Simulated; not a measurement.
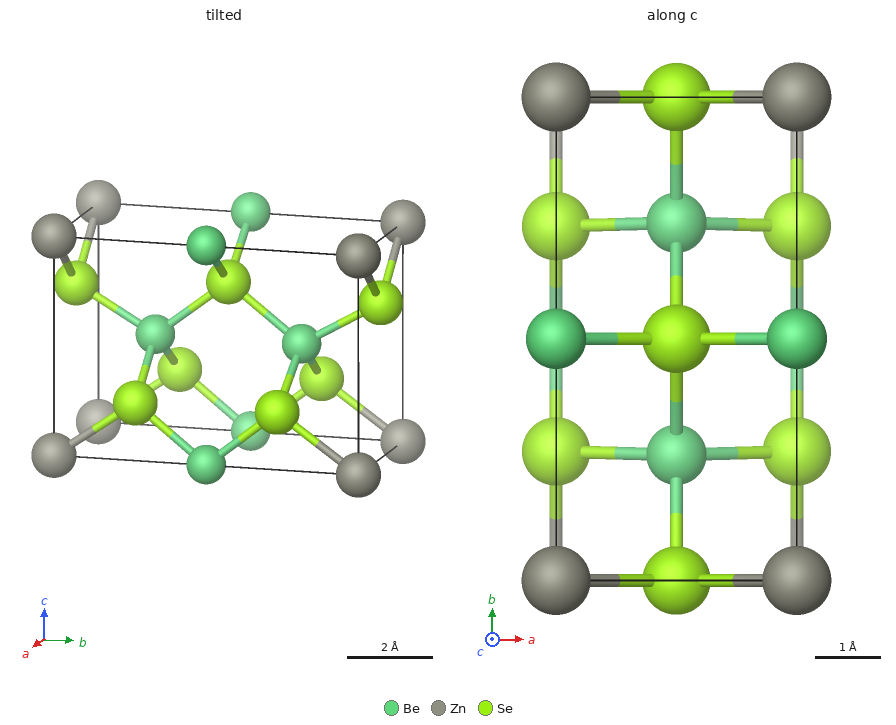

Shown here is a ball-and-stick view of the crystal, taken slightly off an axis and along the c axis. The parallelepiped is the conventional unit cell. Cell: a = 3.75 Å, b = 7.52 Å, c = 5.33 Å, α = 90.00°, β = 90.00°, γ = 90.00°.

Origin of the cell: a structure type filled with these elements by a generator (whether the compound takes this form wasn't checked). Earlier steps of the study, as a rule a relaxation of our own, may have changed the cell and positions, so they can lie some per cent off the listed ones. The program was used for an electronic-structure calculation on it.

> What is this?

The material is Be3ZnSe4. Its lattice is primitive orthorhombic, its space group Pmm2 (No. 25). With Z = 1, the cell contains 3 Be, 1 Zn, 4 Se. Each Be atom has four Se in a tetrahedral arrangement at about 2.2 Å around it. Zn sits among four Se in a tetrahedral arrangement at about 2.4 Å. Se takes three kinds of site: 2g with three Be and one Zn in a distorted tetrahedral arrangement (about 2.3 Å to Be, 2.4 Å to Zn); 1c with two Be and two Zn in a distorted tetrahedral arrangement (about 2.3 Å to Be, 2.4 Å to Zn); 1d with four Be in a tetrahedral arrangement at about 2.3 Å. The bonds build a three-dimensional framework.

Computational set-up: unnamed code, DFT PBE, scalar-relativistic, plane waves, PAW, wavefunction cutoff 420 eV, a 6×4×4 mesh of k-points, Gaussian smearing of 0.02 eV, no spin polarisation.

> Is it a metal or an insulator at this level of theory?

A semiconductor at this level, with a gap of 2.53 eV, direct.

> List the Bader charges.

Be +1.57 e; Zn +0.73 e; Se -1.56 to -1.16 e.

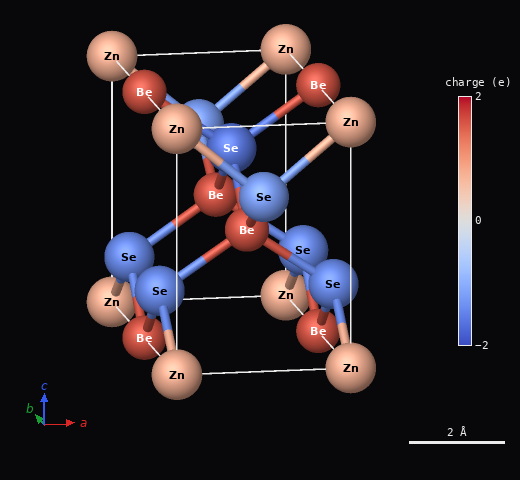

The atoms coloured by those charges. The run's cell of 8 atoms is drawn.

> Is this the optimised geometry for these settings?

Yes. The largest force is 0.01 eV/Å. The pressure is 0.0 GPa, close to zero.

Time and hardware: the PBE single point behind this (8 atoms in its input) needed 5.6 min of wall time on one thread of Arm Neoverse V1, with a peak memory of 0.99 GiB. The command was `dft run input.yaml --threads 1 --pin off --max-ram 2560MiB --backend cpu --events-out ev --progress --plain --runs-dir out`. The host was shared, and the program was a development build.
